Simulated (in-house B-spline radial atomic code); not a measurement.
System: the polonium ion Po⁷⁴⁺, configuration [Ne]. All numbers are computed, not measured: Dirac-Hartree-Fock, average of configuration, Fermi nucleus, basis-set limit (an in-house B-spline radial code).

```
Z = 84
electrons = 10.0
configuration = [He] 2s2 2p6
hamiltonian = dirac
method = hf
spin_polarised = False
nucleus = fermi
rms_radius = 5.5628
mass_number = 209
atomic_mass = 208.982430361
speed_of_light = 137.035999084
```

Wanted: the number of electrons inside radius r (solid) and the radial density 4πr²ρ (dashed).

The count levels off at 10 electrons. Half of them lie within 0.0479 bohr, 90 % within 0.0915 bohr and 99 % within 0.137 bohr. The radial density has a minimum at 0.023 bohr, where the count stands at 2.1; this parts the shells that the density resolves.

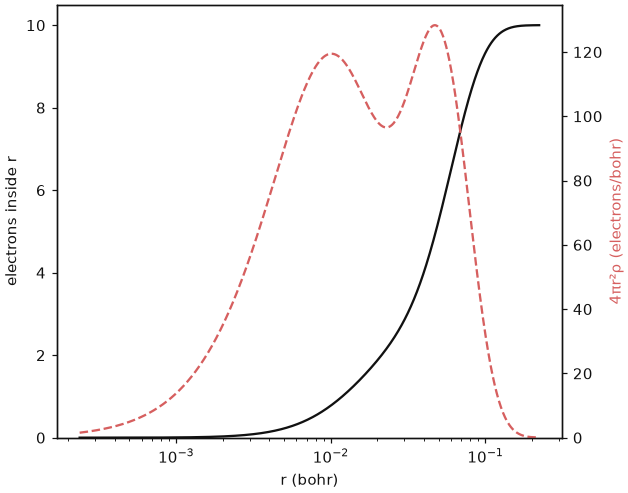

A run of the calculation behind this took 0.43 s of wall time on one thread (processor not recorded).
